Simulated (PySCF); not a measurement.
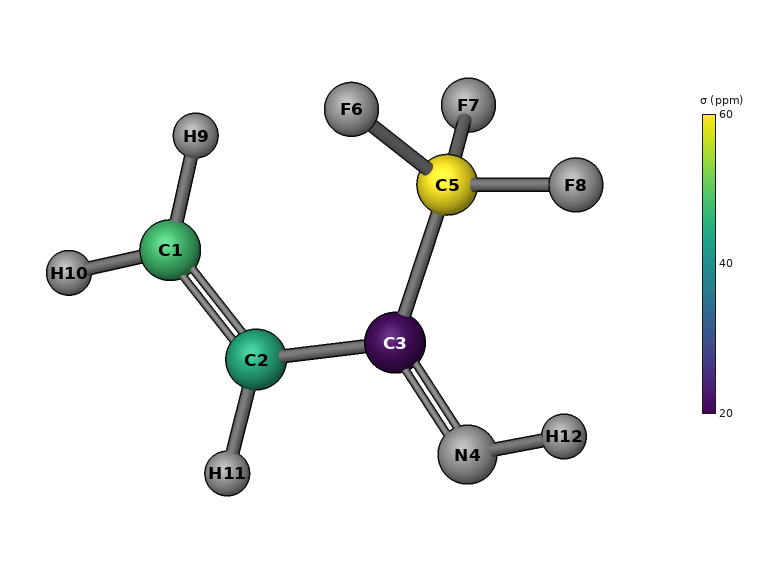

Atoms are coloured by their isotropic NMR shieldings (C only, the others grey). Geometry: an end point of a reaction path computed with GFN2-xTB. Method: GIAO PBE0/pcSseg-1 NMR shielding, non-relativistic, gas phase (PySCF 2.14.0).

List the isotropic NMR shieldings of the C atoms.

```json
{"atom": "C1", "σ (ppm)": "48.0"}
{"atom": "C2", "σ (ppm)": "45.1"}
{"atom": "C3", "σ (ppm)": "21.3"}
{"atom": "C5", "σ (ppm)": "59.9"}
```

Timing: the PBE0/pcSseg-1 NMR shielding run behind this (12 atoms in its input) took 14 s of wall time on one thread of Arm Neoverse V1, with a peak memory of 0.74 GiB. The host was shared, so the time is rough.
